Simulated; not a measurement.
**I- + FBr (IBrF−): an exchange reaction of three atoms**

A grid of calculations on I- + FBr (the system I + BrF), charge −1, to see where the energy is lowest and how it rises around there.

Method: RHF/def2-SVPD; program: unnamed code.

### Step 1. The part I− alone

File input.yaml:

```yaml
crystal:
  periodic: [false, false, false]
  atoms:
    - { symbol: I, position_ang: [0.0, 0.0, 0.0] }
total_charge: -1
basis:
  gaussian: { orbitals: def2-SVPD }
hamiltonian:
  xc: hf
```

On the command line:

```bash
dft run input.yaml --threads 1 --pin off --max-ram 2560MiB --backend cpu --events-out ev --progress --plain --runs-dir out
```

Standard output:

```text
Warning: RAYON_NUM_THREADS=1 ignored (pool sized by the plan → 1); use --threads N
Engine: dft, aarch64-unknown-linux-gnu
Functional definition: HF
  exchange = exact_x
  correlation = 0
190 factors; integrals over basis functions are off by at most 1.6e-4 eV
mean field evaluation 1: about -8074.5370 eV, gradient 8.6e0 eV
mean field evaluation 2: about -8074.5393 eV, gradient 8.5e0 eV
mean field evaluation 4: about -8074.6685 eV, gradient 1.3e-1 eV
mean field evaluation 8: about -8074.6691 eV, gradient 3.3e-4 eV
mean field -8074.66907631 eV, -296.7386153470 hartree, gradient 5.0e-6 eV, S^2 0.000000; 0 other end points of the search recorded, 0 dependent functions left out
reference -8074.66907631 eV, -296.7386153470 hartree; 13, 13 occupied and 22, 22 virtual orbitals, 190 factors
Total energy: -8074.66907631 eV, -296.7386153470 hartree
```

It took 0.08 s on 1 thread of Arm Neoverse V2, shared host; peak memory 0.056 GiB.

### Step 2. The part BrF alone

File input.yaml:

```yaml
crystal:
  periodic: [false, false, false]
  atoms:
    - { symbol: F, position_ang: [0.0, 0.0, 0.0] }
    - { symbol: Br, position_ang: [1.8, 0.0, 0.0] }
basis:
  gaussian: { orbitals: def2-SVPD }
hamiltonian:
  xc: hf
output:
  forces: true
relax:
  f_tol: 0.003
  max_steps: 120
```

On the command line:

```bash
dft run input.yaml --threads 1 --pin off --max-ram 2560MiB --backend cpu --events-out ev --progress --plain --runs-dir out
```

Standard output, shortened:

```text
Warning: RAYON_NUM_THREADS=1 ignored (pool sized by the plan → 1); use --threads N
[...]
Functional definition: HF
[...]
642 factors; integrals over basis functions are off by at most 3.1e-4 eV
[...]
mean field -72692.13077742 eV, -2671.3865335744 hartree, gradient 1.0e-5 eV, S^2 0.000000; 0 other end points of the search recorded, 0 dependent functions left out
[...]
reference -72692.13077742 eV, -2671.3865335744 hartree; 22, 22 occupied and 42, 42 virtual orbitals, 642 factors
relax step   1: F+E_penalty+E_count = -72692.13077742 eV  Δ(F+E_penalty+E_count) = +0.000e0 eV  max|allowed force component| = 1.609e0 eV/Å  Δτ_max = 0.0000 Å  (36 SCF iters, accepted)
[...]
relax step   3: F+E_penalty+E_count = -72692.17925315 eV  Δ(F+E_penalty+E_count) = -6.591e-3 eV  max|allowed force component| = 5.406e-2 eV/Å  Δτ_max = 0.0112 Å  (36 SCF iters, accepted)
[...]
relax step   4: F+E_penalty+E_count = -72692.17929829 eV  Δ(F+E_penalty+E_count) = -4.514e-5 eV  max|allowed force component| = 4.341e-4 eV/Å  Δτ_max = 0.0008 Å  (27 SCF iters, accepted)
642 factors; integrals over basis functions are off by at most 2.9e-4 eV
mean field -72692.17929829 eV, -2671.3883166833 hartree, gradient 1.0e-5 eV, S^2 0.000000; 1 other end points of the search recorded, 0 dependent functions left out
[...]
reference -72692.17929829 eV, -2671.3883166833 hartree; 22, 22 occupied and 42, 42 virtual orbitals, 642 factors
Total energy: -72692.17929829 eV, -2671.3883166833 hartree
Atom 0 at     0.028769    -0.000000    -0.000000 Å, force    -0.000434    -0.000000     0.000000 eV/Å
Atom 1 at     1.771231     0.000000     0.000000 Å, force     0.000434     0.000000    -0.000000 eV/Å
Dipole moment:     0.347768    -0.000000    -0.000000 e Å
```

It took 2.7 s on 1 thread of Arm Neoverse V2, shared host; peak memory 0.11 GiB.

Step by step:

| step | energy from step 1 (eV) | largest force component (eV/Å) |
| --- | --- | --- |
| 1 | 0.0000 | 1.6093 |
| 2 | -0.0419 | 0.6319 |
| 3 | -0.0485 | 0.0541 |
| 4 | -0.0485 | 0.0004 |

The bond:

```csv
bond,before (Å),after (Å),change (Å)
F1–Br2,1.800,1.742,-0.058
```

### Step 3. Plan of the scan

First coordinate, distance I1–F2: 14 values from 1.592 to 3.992 Å. Second coordinate, distance F2–Br3: 14 values from 1.440 to 3.840 Å.

Nothing else is relaxed (the angle I1–F2–Br3 is fixed at 140 degrees). Energies count from I with charge -1 far from the relaxed FBr (each part in its own basis). Points are written as (first, second).

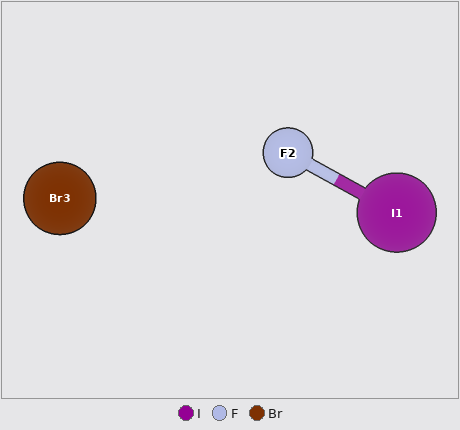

The geometry at (1.803 Å, 3.372 Å).

Of the runs on the grid, 3 are shown in the steps below; the others differ only in the two coordinates.

### Step 4. Grid point (1.803 Å, 3.372 Å)

File input.yaml:

```yaml
crystal:
  periodic: [false, false, false]
  atoms:
    - { symbol: I, position_ang: [-1.803, 0.0, 0.0] }
    - { symbol: F, position_ang: [0.0, 0.0, 0.0] }
    - { symbol: Br, position_ang: [2.583102, 2.16748, 0.0] }
total_charge: -1
basis:
  gaussian: { orbitals: def2-SVPD }
hamiltonian:
  xc: hf
output:
  forces: true
```

On the command line:

```bash
dft run input.yaml --threads 1 --pin off --max-ram 2560MiB --backend cpu --events-out ev --progress --plain --runs-dir out
```

Standard output, shortened:

```text
Warning: RAYON_NUM_THREADS=1 ignored (pool sized by the plan → 1); use --threads N
[...]
Functional definition: HF
[...]
1056 factors; integrals over basis functions are off by at most 2.9e-4 eV
[...]
mean field -80766.91587570 eV, -2968.1294126503 hartree, gradient 6.6e-5 eV, S^2 0.000000; 0 other end points of the search recorded, 0 dependent functions left out
[...]
reference -80766.91587570 eV, -2968.1294126503 hartree; 35, 35 occupied and 64, 64 virtual orbitals, 1056 factors
Total energy: -80766.91587570 eV, -2968.1294126503 hartree
Atom 0 at    -1.803000     0.000000     0.000000 Å, force    -3.550171     0.054157     0.000000 eV/Å
Atom 1 at     0.000000     0.000000     0.000000 Å, force     3.433891    -0.189529    -0.000000 eV/Å
Atom 2 at     2.583102     2.167480     0.000000 Å, force     0.116280     0.135371     0.000000 eV/Å
Dipole moment:    -2.820210    -1.327114     0.000000 e Å
```

Wall time 1.9 s (1 thread of Arm Neoverse V2, shared host); peak memory 0.2 GiB.

That is −1.6 kcal/mol from the zero.

### Step 5. Point (2.665 Å, 3.146 Å)

File input.yaml:

```yaml
crystal:
  periodic: [false, false, false]
  atoms:
    - { symbol: I, position_ang: [-2.665, 0.0, 0.0] }
    - { symbol: F, position_ang: [0.0, 0.0, 0.0] }
    - { symbol: Br, position_ang: [2.409976, 2.02221, 0.0] }
total_charge: -1
basis:
  gaussian: { orbitals: def2-SVPD }
hamiltonian:
  xc: hf
output:
  forces: true
```

On the command line:

```bash
dft run input.yaml --threads 1 --pin off --max-ram 2560MiB --backend cpu --events-out ev --progress --plain --runs-dir out
```

Standard output, shortened:

```text
Warning: RAYON_NUM_THREADS=1 ignored (pool sized by the plan → 1); use --threads N
[...]
Functional definition: HF
[...]
1056 factors; integrals over basis functions are off by at most 3.5e-4 eV
[...]
mean field -80764.22421775 eV, -2968.0304960448 hartree, gradient 2.6e-5 eV, S^2 0.000000; 0 other end points of the search recorded, 0 dependent functions left out
[...]
reference -80764.22421775 eV, -2968.0304960448 hartree; 35, 35 occupied and 64, 64 virtual orbitals, 1056 factors
Total energy: -80764.22421775 eV, -2968.0304960448 hartree
Atom 0 at    -2.665000     0.000000     0.000000 Å, force     3.357508    -0.056625     0.000000 eV/Å
Atom 1 at     0.000000     0.000000     0.000000 Å, force    -3.130609     0.309635     0.000000 eV/Å
Atom 2 at     2.409976     2.022210     0.000000 Å, force    -0.226899    -0.253009    -0.000000 eV/Å
Dipole moment:    -2.416371    -0.669763    -0.000000 e Å
```

It took 2.2 s on 1 thread of Arm Neoverse V2, shared host; peak memory 0.19 GiB.

On the map this point reads 61 kcal/mol.

### Step 6. Grid point (1.949 Å, 3.840 Å)

File input.yaml:

```yaml
crystal:
  periodic: [false, false, false]
  atoms:
    - { symbol: I, position_ang: [-1.949, 0.0, 0.0] }
    - { symbol: F, position_ang: [0.0, 0.0, 0.0] }
    - { symbol: Br, position_ang: [2.941611, 2.468304, 0.0] }
total_charge: -1
basis:
  gaussian: { orbitals: def2-SVPD }
hamiltonian:
  xc: hf
output:
  forces: true
```

On the command line:

```bash
dft run input.yaml --threads 1 --pin off --max-ram 2560MiB --backend cpu --events-out ev --progress --plain --runs-dir out
```

Standard output, shortened:

```text
Warning: RAYON_NUM_THREADS=1 ignored (pool sized by the plan → 1); use --threads N
[...]
Functional definition: HF
[...]
1056 factors; integrals over basis functions are off by at most 2.4e-4 eV
[...]
mean field -80767.09117565 eV, -2968.1358548044 hartree, gradient 2.6e-5 eV, S^2 0.000000; 0 other end points of the search recorded, 0 dependent functions left out
[...]
reference -80767.09117565 eV, -2968.1358548044 hartree; 35, 35 occupied and 64, 64 virtual orbitals, 1056 factors
Total energy: -80767.09117565 eV, -2968.1358548044 hartree
Atom 0 at    -1.949000     0.000000     0.000000 Å, force     1.376403     0.049028    -0.000000 eV/Å
Atom 1 at     0.000000     0.000000     0.000000 Å, force    -1.432364    -0.128468     0.000000 eV/Å
Atom 2 at     2.941611     2.468304     0.000000 Å, force     0.055961     0.079440    -0.000000 eV/Å
Dipole moment:    -3.307575    -1.530755    -0.000000 e Å
```

Run time: 1.9 s. Hardware: 1 thread of Arm Neoverse V2, shared host; peak memory 0.19 GiB.

Energy on the map's scale: −6 kcal/mol.

### Step 7. All points together

196 points were computed. Energies in kcal/mol, from I with charge -1 far from the relaxed FBr (each part in its own basis):

| distance F2–Br3 (Å) ↓, distance I1–F2 (Å) → | 1.592 | 1.678 | 1.803 | 1.949 | 2.111 | 2.285 | 2.470 | 2.665 | 2.869 | 3.080 | 3.298 | 3.524 | 3.755 | 3.992 |
| --- | --- | --- | --- | --- | --- | --- | --- | --- | --- | --- | --- | --- | --- | --- |
| 3.840 | 49 | 18 | −3 | −6 | 5 | 23 | 43 | 63 | 79 | 92 | 102 | 110 | 116 | 121 |
| 3.603 | 50 | 18 | −2 | −5 | 6 | 24 | 44 | 63 | 78 | 91 | 100 | 108 | 113 | 118 |
| 3.372 | 50 | 19 | −2 | −4 | 6 | 24 | 44 | 62 | 77 | 89 | 98 | 105 | 110 | 113 |
| 3.146 | 51 | 20 | 0 | −3 | 8 | 25 | 44 | 61 | 74 | 85 | 94 | 100 | 104 | 108 |
| 2.928 | 53 | 22 | 2 | −1 | 9 | 26 | 43 | 58 | 71 | 80 | 88 | 93 | 97 | 100 |
| 2.717 | 57 | 26 | 6 | 3 | 12 | 27 | 42 | 55 | 65 | 73 | 79 | 84 | 87 | 89 |
| 2.513 | 64 | 34 | 12 | 8 | 16 | 28 | 40 | 50 | 58 | 64 | 68 | 71 | 73 | 75 |
| 2.318 | 78 | 46 | 24 | 18 | 22 | 30 | 37 | 43 | 48 | 51 | 54 | 55 | 56 | 57 |
| 2.133 | 99 | 67 | 43 | 32 | 31 | 32 | 33 | 34 | 35 | 36 | 36 | 36 | 36 | 36 |
| 1.959 | 134 | 99 | 70 | 52 | 41 | 34 | 28 | 24 | 21 | 20 | 19 | 18 | 17 | 17 |
| 1.797 | 182 | 142 | 104 | 76 | 54 | 37 | 25 | 17 | 12 | 9 | 7 | 6 | 5 | 4 |
| 1.651 | 240 | 193 | 144 | 103 | 71 | 47 | 31 | 20 | 14 | 10 | 8 | 7 | 6 | 6 |
| 1.526 | 301 | 247 | 189 | 139 | 100 | 72 | 53 | 42 | 35 | 31 | 28 | 27 | 27 | 26 |
| 1.440 | 355 | 297 | 233 | 178 | 135 | 105 | 86 | 74 | 66 | 62 | 60 | 59 | 59 | 58 |

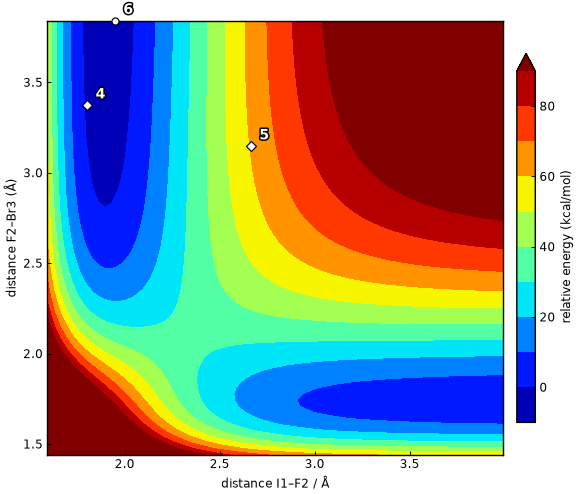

The map; numbers mark the steps of this session that print a point's run. In the figure: filled contours, one colour for all values above the top of the scale. Between grid points the surface is interpolated.

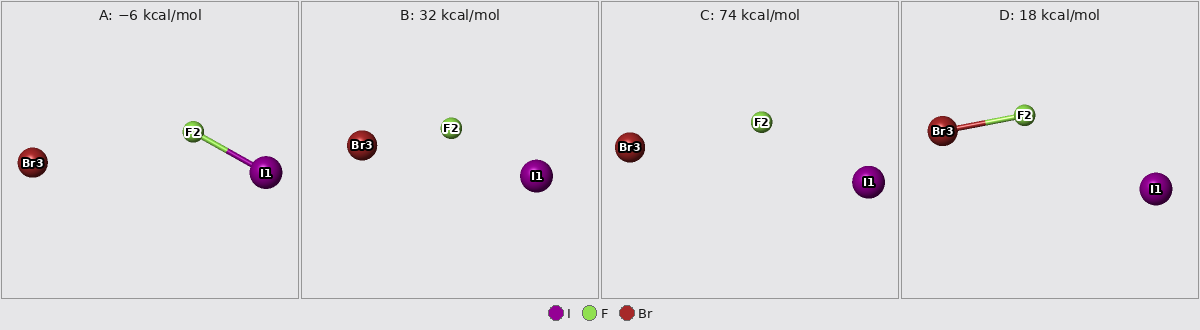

Structures on the grid, at one scale: A at (1.949 Å, 3.840 Å); B at (2.285 Å, 2.133 Å); C at (2.869 Å, 3.146 Å); D at (3.524 Å, 1.959 Å).

On the same grid, largest force on an atom (eV/Å):

| distance F2–Br3 (Å) ↓, distance I1–F2 (Å) → | 1.592 | 1.678 | 1.803 | 1.949 | 2.111 | 2.285 | 2.470 | 2.665 | 2.869 | 3.080 | 3.298 | 3.524 | 3.755 | 3.992 |
| --- | --- | --- | --- | --- | --- | --- | --- | --- | --- | --- | --- | --- | --- | --- |
| 3.840 | 20.4 | 11.6 | 3.6 | 1.4 | 4.0 | 4.9 | 4.7 | 3.9 | 3.1 | 2.3 | 1.7 | 1.3 | 0.9 | 0.7 |
| 3.603 | 20.3 | 11.6 | 3.6 | 1.5 | 4.0 | 4.8 | 4.6 | 3.8 | 2.9 | 2.2 | 1.7 | 1.2 | 0.9 | 0.6 |
| 3.372 | 20.3 | 11.5 | 3.6 | 1.6 | 4.0 | 4.8 | 4.4 | 3.6 | 2.8 | 2.1 | 1.5 | 1.1 | 0.8 | 0.9 |
| 3.146 | 20.2 | 11.5 | 3.5 | 1.6 | 4.0 | 4.6 | 4.1 | 3.4 | 2.6 | 1.9 | 1.4 | 1.1 | 1.2 | 1.3 |
| 2.928 | 20.1 | 11.4 | 3.5 | 1.8 | 4.0 | 4.4 | 3.8 | 3.0 | 2.3 | 1.7 | 1.4 | 1.6 | 1.8 | 1.9 |
| 2.717 | 20.1 | 11.4 | 3.6 | 2.0 | 3.9 | 4.0 | 3.3 | 2.6 | 1.9 | 1.7 | 2.0 | 2.3 | 2.4 | 2.6 |
| 2.513 | 20.2 | 11.6 | 3.8 | 2.3 | 3.7 | 3.4 | 2.6 | 2.0 | 1.9 | 2.4 | 2.8 | 3.1 | 3.3 | 3.5 |
| 2.318 | 20.4 | 11.8 | 4.3 | 2.7 | 3.3 | 2.5 | 1.6 | 1.8 | 2.6 | 3.2 | 3.7 | 4.0 | 4.3 | 4.5 |
| 2.133 | 20.9 | 12.5 | 5.5 | 4.1 | 2.4 | 1.0 | 1.3 | 2.4 | 3.3 | 4.0 | 4.4 | 4.7 | 4.9 | 5.1 |
| 1.959 | 21.9 | 13.9 | 8.1 | 5.7 | 3.0 | 1.6 | 2.3 | 3.2 | 3.7 | 4.1 | 4.2 | 4.4 | 4.4 | 4.4 |
| 1.797 | 24.0 | 16.5 | 10.6 | 7.1 | 5.0 | 3.5 | 2.3 | 2.2 | 2.1 | 2.1 | 2.0 | 2.0 | 1.9 | 1.9 |
| 1.651 | 27.4 | 20.3 | 14.2 | 10.2 | 7.2 | 5.2 | 4.2 | 3.7 | 3.4 | 3.3 | 3.2 | 3.2 | 3.2 | 3.3 |
| 1.526 | 31.0 | 23.8 | 18.6 | 15.8 | 13.9 | 12.8 | 12.1 | 11.8 | 11.7 | 11.6 | 11.6 | 11.6 | 11.7 | 11.7 |
| 1.440 | 33.2 | 29.0 | 26.4 | 24.2 | 22.8 | 22.0 | 21.5 | 21.3 | 21.2 | 21.1 | 21.2 | 21.2 | 21.3 | 21.3 |

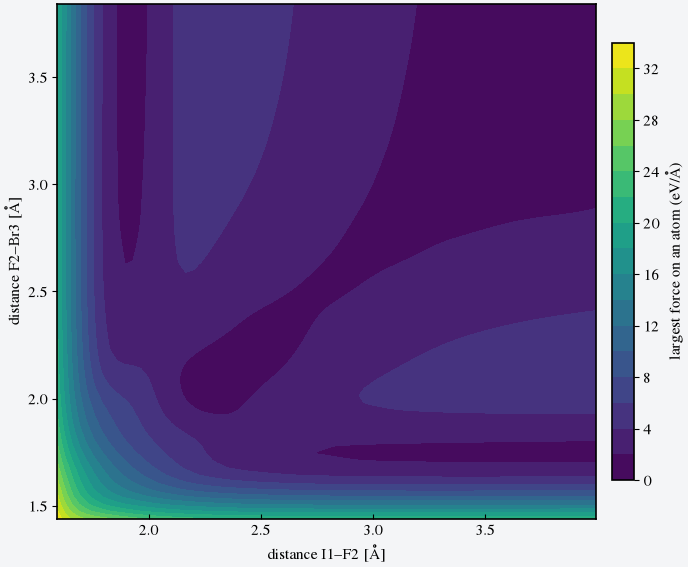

The largest force on an atom over the grid. In the figure: filled contours.

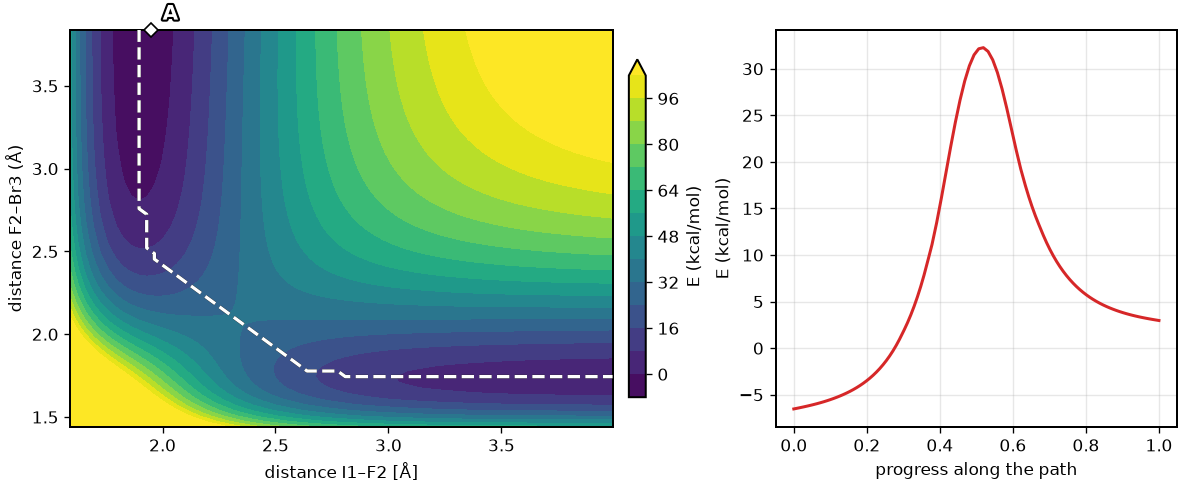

The easiest path on the interpolated surface, from its minimum near A. Drawn: filled contours, a line along the lowest path, one colour for all values above the top of the scale, the energy along the path at the right.

### Step 8. Results

| quantity | value |
| --- | --- |
| lowest point | (1.949 Å, 3.840 Å), −6 kcal/mol |
| highest computed point | (1.592 Å, 1.440 Å), 361 kcal/mol above the lowest |
| largest force on an atom (eV/Å) | 0.6 at (3.992 Å, 3.603 Å) to 33.2 at (1.592 Å, 1.440 Å); 1.4 at the lowest point |
| time for the whole task | 11 min on 1 thread, shared host |

The lowest computed point is at (1.949 Å, 3.840 Å), −6 kcal/mol from I with charge -1 far from the relaxed FBr (each part in its own basis). It lies at the edge of the scanned range, so the true minimum may lie outside. The highest computed point, (1.592 Å, 1.440 Å), lies 361 kcal/mol above the lowest. Two valleys reach the map's edge, at (1.949 Å, 3.840 Å) and at (3.992 Å, 1.797 Å). On the interpolated surface the pass between them lies about 39 kcal/mol above the first of these points and 29 kcal/mol above the second. The reference is spin-restricted, so regions with a bond pulled apart lie too high.
